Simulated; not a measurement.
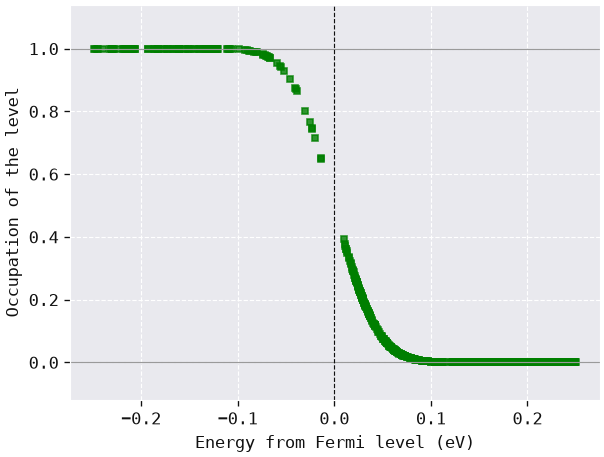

Occupations of the one-electron levels of the k mesh against their energy, from a run on NaTmS2, space group C2/m, 4 atoms in the cell, with the program.

**Name the smearing function and its width.**

Gaussian smearing with a width of 0.05 eV. The occupations stay between 0 and 1 and die off fast, as an error function; the slope at the Fermi level is 1/(√π × width).

Run time: the run behind this (4 atoms in its input) took 5.2 min (wall time) on 4 threads of Arm Neoverse V1, with a peak memory of 2.5 GiB. The host was shared, and the program was a development build.
